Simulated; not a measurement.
Input

```
crystal:
  periodic: [false, false, false]
  atoms:
    - {symbol: H, position_ang: [-0.269131, 0.343210, -1.411717]}
    - {symbol: O, position_ang: [0.145229, -0.647093, -1.027825]}
    - {symbol: C, position_ang: [0.197098, -0.462593, 0.215359]}
    - {symbol: O, position_ang: [0.643559, -1.444954, 0.956975]}
    - {symbol: O, position_ang: [-0.159981, 0.621434, 0.778086]}
    - {symbol: H, position_ang: [-0.487835, 1.259061, -0.091057]}
    - {symbol: F, position_ang: [-0.695104, 1.491901, -1.300263]}
    - {symbol: H, position_ang: [0.626164, -1.160866, 1.880441]}
basis:
  gaussian: {orbitals: def2-TZVPP}
hamiltonian: {xc: pbe0, dispersion: d4}
output: {orbitals: {seedname: orbitals}}
```

Command:

```sh
dft run in.yaml --threads 4 --pin off --events-out ev --progress --plain --max-ram 9574MiB
```

A transition-state structure; geometry: PBE0-D4/def2-TZVP.

These are results of RKS PBE0-D4/def2-TZVPP, not measurements.

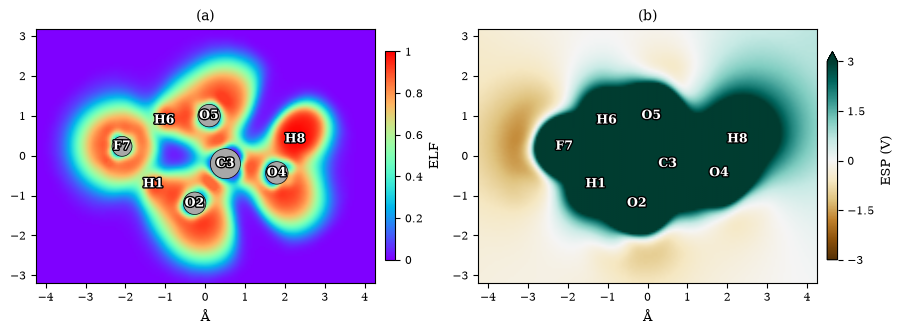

CH$_{3}$O$_{3}$···F. (a) ELF; (b) molecular electrostatic potential on the molecular plane. Grey discs cover the atomic cores in the ELF map.

Read the bonding off the picture.

The plane passes through H, O, C and F nuclei. F7···H1 (1.23 Å): the ELF peaks at about 0.85 between the atoms. C–O (1.26 Å): the ELF peaks at about 0.85 between the atoms: a polar covalent bond. O–H (0.97 Å): the ELF climbs to about 1 towards the hydrogen, as it does in any bond to H (an ordinary covalent bond to hydrogen). C–O (1.31 Å): the ELF peaks at about 0.90 between the atoms: a polar covalent bond. The ELF also peaks beside O2, O4 and O5, away from the bonds: lone-pair regions. Outside the dense part of the complex the potential is most negative (−1.7 V) near F7.

The PBE0-D4/def2-TZVPP run behind this (8 atoms in its input) took 1.6 s (wall time) on 4 threads of Arm Neoverse V2. The host was shared, and the program was a development build.
